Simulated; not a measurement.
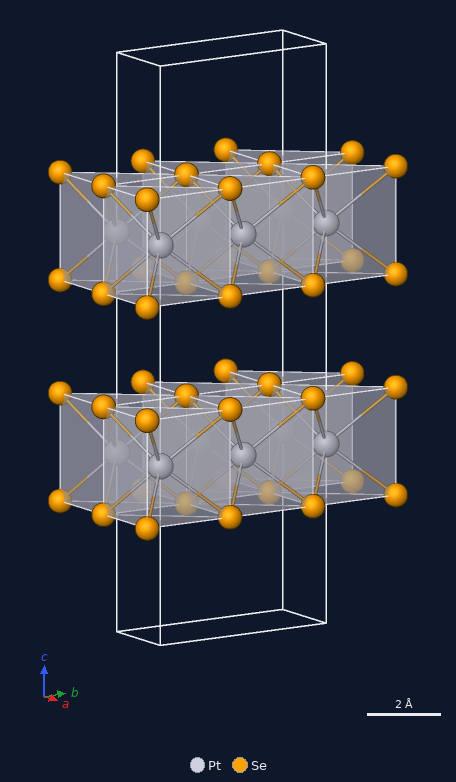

**Figure 1.** The structure (polyhedral view of the 1 × 2 repeat of the cell, with the vacuum cut short, seen slightly off an axis; polyhedra are completed across the faces of the cell). An atom can appear more than once, as a periodic image.

## Single-point calculation of PtSe₂

- system: PtSe₂ (slab, 6 atoms in the cell)
- method: DFT, PBE, dispersion d3bj, plane waves, PAW, PAW set soft_1, no spin polarisation

Figures and captions count atoms from 1; the log counts them from 0 in places.

### What the program printed
```
Engine: dft, aarch64-unknown-linux-gnu
Pseudopotentials: kind: paw
Pseudopotential: Pt, paw, valence charge 18, recommended cutoff 420 eV (normal), [file]
Pseudopotential: Se, paw, valence charge 16, recommended cutoff 420 eV (normal), [file]
Functional definition: PBE
  parameter kappa = 0.804
  parameter beta = 0.06672455060314922
  exchange = pbe_x(kappa = kappa, mu = beta*pi^2/3)
  correlation = pbe_c(beta = beta)
Crystal: 6 atoms, lattice volume = 259.109 Å³
Basis set: ecut = 420 eV, 5017 PW (Γ), exchange–correlation on 48×48×320 points (8 copies of the dense FFT grid, shifted against one another)
Bands: 60, of which v1, the nominal top of the filled ones, is band 50 counted from 1 (49 counted from 0)
Symmetry: 6 space group operations
k-points: 12 of 81 (time reversal used)
Non-local potential: Pt, projectors of the file, l = 0: 3, l = 1: 2, l = 2: 2, l = 3: 1
Non-local potential: Se, projectors of the file, l = 0: 2, l = 1: 2, l = 2: 3, l = 3: 1
PAW form: soft (Blöchl's): semilocal exchange-correlation on the pseudo side does not see the compensation charge
PAW one-centre angular grid: Pt, 590 points (default); XC on 64 Gauss nodes
PAW one-centre angular grid: Se, 590 points (default); XC on 64 Gauss nodes
Initial density: superposition of atomic densities (neutral atoms: chi_scale 0, normalization atom)
Initial wavefunctions: pseudopotential atomic-orbital guess
Functional: x = pbe(κ = 0.804, μ = 0.2195149727645171), c = pbe(β = 0.06672455060314922)
SCF iter   1: F=—  HF=-46928.710015 eV  |F-HF|=—  |Δ(HF+E_count)|=         —  Δρ=4.52e-2  dr2=5.87e0  ethr=3.10e-3  p=0.000 e·Å  D=9.90e-6 V/Å  ΔV_dip=-0.00 eV  dr2_dipole=3.79e-6  V_vac-E_F(+/−)=4.59/4.59 eV  ⟨swp⟩=7.1  Hψ=2757  notcnv=0  defer=5
efield: sawtooth ramp at fractional position 0.8665 (placed from the atoms, in the widest stretch of the axis that holds none; the zero of the levels goes with the place), width 0.0400; the density the first Hamiltonian is built on has a dipole p = 0.000 e·Å; the dipole correction subtracts the counter field D = 9.90e-6 V/Å, which shifts the + side's vacuum level by -0.00 eV against the − side's; the planar-averaged density in the ramp window peaks in size at 1.5e-5 e/Å³
preconditioner: resta → none: no Penn estimate of ε∞ (the spectrum reads as a metal's), so the residual is mixed unfiltered; type scf.mixing.eps_inf to filter at a value of your own  [metal: Δε(μ)=0.024 eV  Ē_g=9.075 eV  σ=0.100 eV  W_gap=0.13  ℏωp=15.3 eV]
SCF iter   2: F=—  HF=-46930.605655 eV  |F-HF|=—  |Δ(HF+E_count)|=    1.90e0  Δρ=4.99e-2  dr2=2.05e1  ethr=3.10e-3  p=-0.002 e·Å  D=-1.14e-3 V/Å  ΔV_dip=0.03 eV  dr2_dipole=4.47e-3  V_vac-E_F(+/−)=6.48/6.45 eV  ⟨swp⟩=4.0  Hψ=1731  notcnv=0  defer=46  κ⁻¹=1.0e0(r=1)
SCF iter   3: F=—  HF=-46928.914725 eV  |F-HF|=—  |Δ(HF+E_count)|=    1.69e0  Δρ=2.42e-2  dr2=1.99e1  ethr=3.10e-3  p=0.017 e·Å  D=1.20e-2 V/Å  ΔV_dip=-0.28 eV  dr2_dipole=6.12e-1  V_vac-E_F(+/−)=3.70/3.98 eV  ⟨swp⟩=3.8  Hψ=1224  notcnv=0  defer=37  κ⁻¹=1.4e-1(r=2)
SCF iter   4: F=—  HF=-46928.161987 eV  |F-HF|=—  |Δ(HF+E_count)|=   7.53e-1  Δρ=1.98e-2  dr2=2.59e1  ethr=3.10e-3  p=-0.079 e·Å  D=-5.51e-2 V/Å  ΔV_dip=1.30 eV  dr2_dipole=1.61e1  V_vac-E_F(+/−)=5.38/4.09 eV  ⟨swp⟩=3.1  Hψ=1022  notcnv=0  defer=48  κ⁻¹=5.5e-2(r=3)
SCF iter   5: F=—  HF=-46927.818997 eV  |F-HF|=—  |Δ(HF+E_count)|=   3.43e-1  Δρ=1.27e-2  dr2=6.69e0  ethr=3.10e-3  p=0.038 e·Å  D=2.66e-2 V/Å  ΔV_dip=-0.63 eV  dr2_dipole=3.80e0  V_vac-E_F(+/−)=4.48/5.11 eV  ⟨swp⟩=2.8  Hψ=1260  notcnv=0  defer=47  κ⁻¹=1.3e-3(r=4)
SCF iter   6: F=—  HF=-46927.676031 eV  |F-HF|=—  |Δ(HF+E_count)|=   1.43e-1  Δρ=5.00e-3  dr2=6.28e-2  ethr=3.10e-3  p=0.007 e·Å  D=4.62e-3 V/Å  ΔV_dip=-0.11 eV  dr2_dipole=1.00e-4  V_vac-E_F(+/−)=4.78/4.89 eV  ⟨swp⟩=2.1  Hψ=862  notcnv=0  defer=39  κ⁻¹=3.1e-4(r=5)
SCF iter   7: F=—  HF=-46927.687050 eV  |F-HF|=—  |Δ(HF+E_count)|=   1.10e-2  Δρ=4.25e-3  dr2=2.56e-1  ethr=6.28e-5  p=-0.015 e·Å  D=-1.02e-2 V/Å  ΔV_dip=0.24 eV  dr2_dipole=7.51e-4  V_vac-E_F(+/−)=4.92/4.68 eV  ⟨swp⟩=2.3  Hψ=1063  notcnv=0  defer=39  κ⁻¹=1.8e-4(r=6)
SCF iter   8: F=—  HF=-46927.668302 eV  |F-HF|=—  |Δ(HF+E_count)|=   1.87e-2  Δρ=1.21e-3  dr2=7.09e-3  ethr=6.28e-5  p=0.004 e·Å  D=2.76e-3 V/Å  ΔV_dip=-0.06 eV  dr2_dipole=1.28e-3  V_vac-E_F(+/−)=4.75/4.81 eV  ⟨swp⟩=2.0  Hψ=931  notcnv=0  defer=39  κ⁻¹=4.6e-5(r=7)
SCF iter   9: F=—  HF=-46927.667292 eV  |F-HF|=—  |Δ(HF+E_count)|=   1.01e-3  Δρ=4.76e-4  dr2=6.45e-4  ethr=7.09e-6  p=-0.000 e·Å  D=-3.10e-4 V/Å  ΔV_dip=0.01 eV  dr2_dipole=9.45e-6  V_vac-E_F(+/−)=4.79/4.78 eV  ⟨swp⟩=2.0  Hψ=903  notcnv=0  defer=39  κ⁻¹=2.5e-6(r=8)
SCF iter  10: F=—  HF=-46927.667216 eV  |F-HF|=—  |Δ(HF+E_count)|=   7.57e-5  Δρ=1.52e-4  dr2=8.01e-5  ethr=6.45e-7  p=0.000 e·Å  D=1.10e-4 V/Å  ΔV_dip=-0.00 eV  dr2_dipole=7.19e-8  V_vac-E_F(+/−)=4.79/4.79 eV  ⟨swp⟩=2.0  Hψ=912  notcnv=0  defer=39  κ⁻¹=6.2e-7(r=8)
SCF iter  11: F=—  HF=-46927.667207 eV  |F-HF|=—  |Δ(HF+E_count)|=   9.04e-6  Δρ=4.17e-5  dr2=3.87e-6  ethr=8.01e-8  p=-0.000 e·Å  D=-4.44e-5 V/Å  ΔV_dip=0.00 eV  dr2_dipole=2.93e-11  V_vac-E_F(+/−)=4.79/4.79 eV  ⟨swp⟩=2.0  Hψ=895  notcnv=0  defer=39  κ⁻¹=7.5e-8(r=8)
SCF iter  12: F=—  HF=-46927.667258 eV  |F-HF|=—  |Δ(HF+E_count)|=   5.11e-5  Δρ=1.05e-5  dr2=2.86e-7  ethr=3.87e-9  p=0.000 e·Å  D=1.51e-5 V/Å  ΔV_dip=-0.00 eV  dr2_dipole=2.61e-9  V_vac-E_F(+/−)=4.79/4.79 eV  ⟨swp⟩=2.1  Hψ=973  notcnv=0  defer=39  κ⁻¹=6.1e-9(r=8)
SCF iter  13: F=—  HF=-46927.667258 eV  |F-HF|=—  |Δ(HF+E_count)|=   2.93e-8  Δρ=3.60e-6  dr2=1.10e-7  ethr=2.86e-10  p=0.000 e·Å  D=1.28e-6 V/Å  ΔV_dip=-0.00 eV  dr2_dipole=2.72e-9  V_vac-E_F(+/−)=4.79/4.79 eV  ⟨swp⟩=2.1  Hψ=942  notcnv=0  defer=39  κ⁻¹=1.7e-8(r=8)
SCF iter  14: F=—  HF=-46927.667258 eV  |F-HF|=—  |Δ(HF+E_count)|=   2.09e-8  Δρ=4.09e-6  dr2=4.56e-7  ethr=1.10e-10  p=-0.000 e·Å  D=-7.18e-7 V/Å  ΔV_dip=0.00 eV  dr2_dipole=7.25e-8  V_vac-E_F(+/−)=4.79/4.79 eV  ⟨swp⟩=2.0  Hψ=870  notcnv=0  defer=39  κ⁻¹=7.8e-8(r=8)
SCF iter  15: F=—  HF=-46927.667258 eV  |F-HF|=—  |Δ(HF+E_count)|=   8.51e-9  Δρ=2.98e-6  dr2=6.43e-7  ethr=1.10e-10  p=0.000 e·Å  D=1.53e-5 V/Å  ΔV_dip=-0.00 eV  dr2_dipole=3.92e-7  V_vac-E_F(+/−)=4.79/4.79 eV  ⟨swp⟩=1.9  Hψ=750  notcnv=0  defer=39  κ⁻¹=1.9e-7(r=8)
SCF iter  16: F=—  HF=-46927.667258 eV  |F-HF|=—  |Δ(HF+E_count)|=   1.26e-8  Δρ=7.71e-7  dr2=5.17e-9  ethr=1.10e-10  p=0.000 e·Å  D=4.68e-6 V/Å  ΔV_dip=-0.00 eV  dr2_dipole=2.00e-9  V_vac-E_F(+/−)=4.79/4.79 eV  ⟨swp⟩=1.2  Hψ=683  notcnv=0  defer=39  κ⁻¹=1.6e-7(r=8)
SCF iter  17: F=-46927.667258 eV  HF=-46927.667258 eV  |F-HF|=1.38e-10  |Δ(HF+E_count)|=  4.15e-10  Δρ=2.90e-7  dr2=2.61e-10  ethr=1.00e-12  p=0.000 e·Å  D=5.26e-6 V/Å  ΔV_dip=-0.00 eV  dr2_dipole=2.21e-12  V_vac-E_F(+/−)=4.79/4.79 eV  ⟨swp⟩=12.7  Hψ=3264  notcnv=0
SCF 1 converged in 17 iterations: F = -46927.667258 eV  dr2 = 2.61e-10
  greatest PAW one-centre occupation: 1.000 electrons in one spin orbital (limit 2), on the Pt atom at site 0 (counted from 0), in its partial waves of l = 0
```

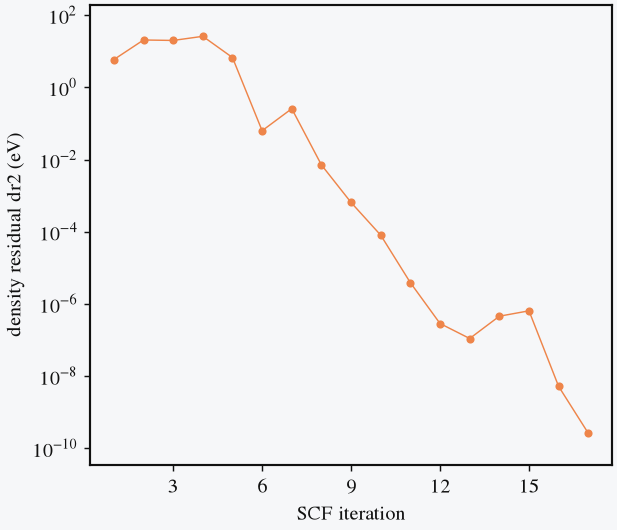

**Figure 2.** Convergence of the self-consistent field: density residual dr2 against the SCF iteration. The residual falls unevenly and jumps up by a factor of two or more 3 times on the way down.

```
SCF converged after 17 iterations
Stability not checked: this state was not tested for a lower state beside it, because the mixer in use, unlike msr1, does not test its closes by its own steps (another_mixer; see scf.mixing.algorithm and scf.lower_state_search)
Free energy (F): -46927.667258 eV
Harris-Foulkes:  -46927.667258 eV  (|F-HF|=1.38e-10)
Internal energy: -46927.652926 eV  (E = F + TS)
E sigma→0 (E₀):  -46927.660092 eV
Entropy (-TS):   -0.014332 eV (-2.389 meV/atom)
Fermi energy:    3.507232 eV
Dipole field:    D = 0.000007 V/Å  (p = 0.000010 e·Å, saw-weighted, corrected)
Work function:   Φ+ = 4.7912 eV   Φ− = 4.7913 eV
Levels:          The Fermi level and band energies are counted from a zero that moves with the ramp; work functions are not
--- Per-component energies (eV) ---
  E_band       = -2872.799172
  E_kinetic    = 1633.105224
  E_local      = -99126.508630  (includes V_loc(G=0)·N_el)
  E_nonlocal   = -1005.531637
  E_hartree    = 48959.683924
  E_xc         = -802.616987
  E_vxc        = -901.020247  (∫ρ·V_xc dr)
  E_paw        = -27490.385750  (= ΣΔE_a)
  E_vpaw       = -1392.212425  (= ΣTr[D̂ρ^β])
  E_aug_tail   = 0.000664  (compensation charges beyond the density's cutoff)
  E_efield     = 0.000000  (sawtooth field / dipole correction)
  E_vefield    = 0.000000  (∫n·V_field dr)
  E_ewald      = 30906.791634
  E_disp       = -2.191369  (pairwise vdW)
  E_smearing   = -0.014332  (= −TS)
  E_closure    = 0.000000  (closes the sum)
  Σ components = -46927.667258   (vs F -46927.667258, Δ=0.00e0)
--- Forces (eV/Å), atoms counted from 1 ---
  atom   1  Pt     0.00000000    -0.00000000     0.29128849
  atom   2  Se    -0.00000000     0.00000000     0.01400106
  atom   3  Se     0.00000000     0.00000000    -0.12808720
  atom   4  Pt     0.00000000    -0.00000000    -0.29129549
  atom   5  Se    -0.00000000     0.00000000     0.12809008
  atom   6  Se     0.00000000     0.00000000    -0.01399344
  max |Σ_I F_I| component: 3.51e-6 eV/Å
--- Band table (eV; the first three rows and the last of 12) ---
  k-point 0: bands = ["-95.4814", "-95.4814", "-49.8872", "-49.8872", "-49.5295", "-49.5295", "-49.5295", "-49.5295", "-45.1917", "-45.1886", "-45.1825", "-45.1825", "-45.1817", "-45.1817", "-45.1550", "-45.1550", "-45.1549", "-45.1549", "-45.0604", "-45.0604", "-45.0604", "-45.0604", "-45.0367", "-45.0367", "-45.0367", "-45.0367", "-45.0282", "-45.0282", "-11.7438", "-11.5861", "-10.2772", "-10.0283", "-3.3827", "-2.7457", "-1.3696", "-1.3696", "-1.3545", "-1.3545", "-0.7946", "-0.7946", "-0.7798", "-0.7798", "0.4060", "0.9826", "1.2847", "2.6829", "3.9800", "3.9800", "4.2175", "4.2175", "4.3335", "4.3335", "4.4498", "4.4498", "6.2815", "6.7445", "7.8187", "8.0282", "9.0043", "9.4635"]
  k-point 1: bands = ["-95.4814", "-95.4814", "-49.8870", "-49.8870", "-49.5316", "-49.5316", "-49.5301", "-49.5301", "-45.1916", "-45.1885", "-45.1825", "-45.1824", "-45.1818", "-45.1817", "-45.1550", "-45.1549", "-45.1548", "-45.1548", "-45.0604", "-45.0604", "-45.0603", "-45.0603", "-45.0368", "-45.0368", "-45.0367", "-45.0367", "-45.0281", "-45.0281", "-11.6240", "-11.4647", "-10.2152", "-9.9722", "-3.2419", "-2.6049", "-1.5814", "-1.5539", "-1.2475", "-1.2301", "-0.9829", "-0.9115", "-0.8948", "-0.8942", "0.3937", "0.8529", "1.4011", "2.6846", "3.4103", "3.7275", "3.7521", "3.9152", "4.0587", "4.1550", "4.2317", "4.3487", "7.0245", "7.3953", "8.0458", "8.2481", "9.3015", "10.0410"]
  k-point 2: bands = ["-95.4813", "-95.4813", "-49.8866", "-49.8866", "-49.5369", "-49.5369", "-49.5315", "-49.5315", "-45.1914", "-45.1883", "-45.1826", "-45.1824", "-45.1818", "-45.1817", "-45.1549", "-45.1549", "-45.1545", "-45.1544", "-45.0604", "-45.0604", "-45.0600", "-45.0600", "-45.0368", "-45.0368", "-45.0367", "-45.0367", "-45.0279", "-45.0279", "-11.2992", "-11.1352", "-10.0496", "-9.8227", "-2.9095", "-2.3755", "-2.0647", "-1.8919", "-1.3380", "-1.1870", "-1.1670", "-1.1610", "-0.8955", "-0.8770", "0.1584", "0.4436", "1.3494", "2.1517", "2.6887", "3.0961", "3.2043", "3.3315", "3.5000", "3.9840", "4.4050", "4.6008", "7.8340", "8.2289", "8.5021", "8.7146", "9.4317", "9.9722"]
  k-point 11: bands = ["-95.4810", "-95.4810", "-49.8857", "-49.8856", "-49.5426", "-49.5426", "-49.5420", "-49.5420", "-45.1909", "-45.1878", "-45.1827", "-45.1823", "-45.1819", "-45.1816", "-45.1544", "-45.1544", "-45.1541", "-45.1541", "-45.0599", "-45.0599", "-45.0596", "-45.0596", "-45.0369", "-45.0369", "-45.0366", "-45.0366", "-45.0274", "-45.0274", "-10.3613", "-10.1813", "-9.5785", "-9.4027", "-2.7492", "-2.7098", "-2.6750", "-2.5960", "-1.9124", "-1.3965", "-1.2681", "-1.2122", "-0.3488", "-0.3211", "-0.0627", "0.1301", "0.3863", "0.4298", "0.6214", "0.6227", "2.6472", "3.0177", "3.6078", "4.0483", "4.3371", "5.2417", "7.3279", "7.9214", "8.2848", "8.8728", "11.0534", "11.9164"]
```

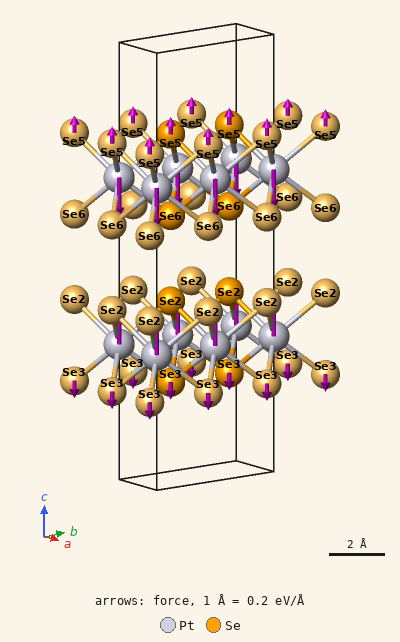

**Figure 3.** Forces on the atoms as pink arrows (ball-and-stick view of the 1 × 2 repeat of the cell, with the vacuum cut short, seen slightly off an axis; neighbours outside the cell are drawn fainter; atoms are numbered from 1 in the order of the input); the smallest are left out. The largest act on Pt1, Pt4 (0.29 eV/Å); Se3, Se5 (0.13 eV/Å). The geometry is not a stationary point of this energy.

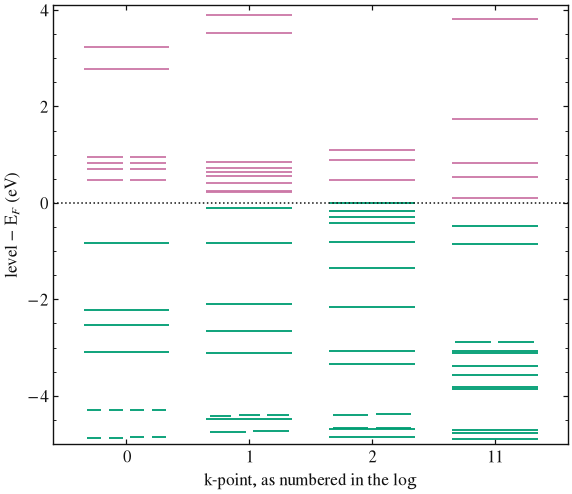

**Figure 4.** Kohn–Sham levels near the Fermi level (dotted) at the few k-points that the log prints; levels within 0.02 eV of each other stand side by side. The system is metallic on the full mesh.

The run was set up as follows.

### Input
```yaml
crystal:
  lattice:
    - [3.5659183671, 0.0, 0.0]
    - [-1.7829591835, 3.0881758937, 0.0]
    - [0.0, 0.0, 23.5292621005]
  atoms:
    - { symbol: Pt, position: [0.0, 0.0, 0.2553125338] }
    - { symbol: Se, position: [0.3333333333, 0.6666666667, 0.3193738511] }
    - { symbol: Se, position: [0.3333333333, 0.6666666667, 0.1912512165] }
    - { symbol: Pt, position: [0.0, 0.0, 0.5177360226] }
    - { symbol: Se, position: [0.3333333333, 0.6666666667, 0.5817973399] }
    - { symbol: Se, position: [0.3333333333, 0.6666666667, 0.4536747053] }
basis:
  ecutwfc: 420
kpoints:
  mp_grid: { grid: [9, 9, 1] }
hamiltonian:
  xc: pbe
  pseudopotentials: { kind: paw, paw: { folder: soft_1 } }
  dispersion: d3bj
scf:
  occupations: { method: gaussian, width: 0.1 }
  mixing: { preconditioner: resta }
  convergence: { dr2_threshold: 1.0e-09 }
output:
  forces: true
  eigenvalues: true
efield:
  axis: 3
  dipole_correction: true
  ramp_width: 0.04
```

Command:
```bash
dft run input.yaml --threads 1 --pin off --max-ram 3072MiB --backend cpu --events-out ev --progress --plain --runs-dir out
```

### Results in brief

- outcome: converged
- electrons treated: 100
- free energy: −46927.6673 eV
- Fermi energy: 3.507 eV
- gap on the k-point mesh: none (metallic)
- largest force (length of the vector): 0.291 eV/Å
- hardware: 1 thread of Arm Neoverse V2, 24 GiB of memory available, shared host
- wall time: 24 s
- peak memory: 0.47 GiB

### Notes

Settings chosen away from the usual ones: scf.mixing.preconditioner set to resta; scf.convergence.dr2_threshold set to 1e-09. Spin–orbit coupling is left out, which matters for Pt.
